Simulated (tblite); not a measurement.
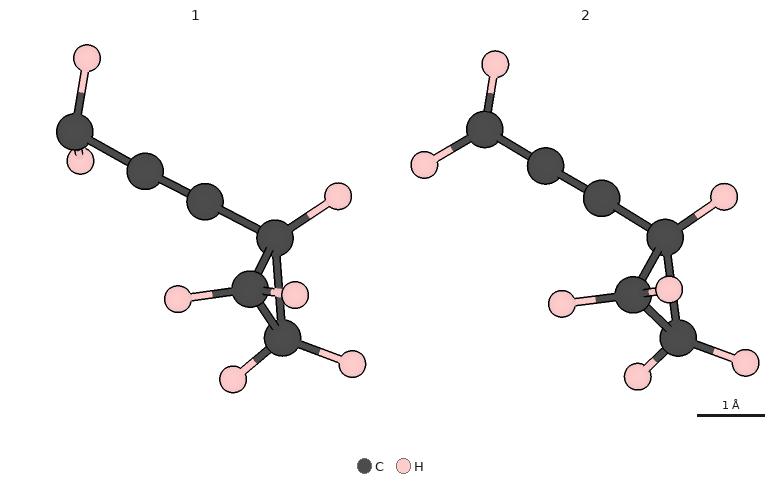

Two geometries of C6H7 (multiplicity 2), drawn at one scale. One is the start of a relaxation, the other its converged end. Style: ball-and-stick. Shown from a free direction.

Theory: GFN2-xTB geometry optimisation, gas phase in tblite. 

### Which of the two is the end point?

Structure 2 is the relaxed one. Over 72 geometry steps the energy falls by 0.994 eV. The largest move after the best rigid fit is that of an H atom, 1.00 Å. Largest moves by element: H 1.00 Å, C 0.30 Å. Near-neighbour distances that change, for instance: C–C 1.479 → 1.347 Å, C–H 1.137 → 1.085 Å, C–C 1.467 → 1.415 Å, C–H 1.118 → 1.075 Å. Among the angles between lasting bonds that change: C–C–H 107.7° → 120.8°, C–C–H 108.6° → 120.7°, H–C–H 109.5° → 118.5°. The run took 0.27 s on 1 thread of Arm Neoverse V1, on a shared host.
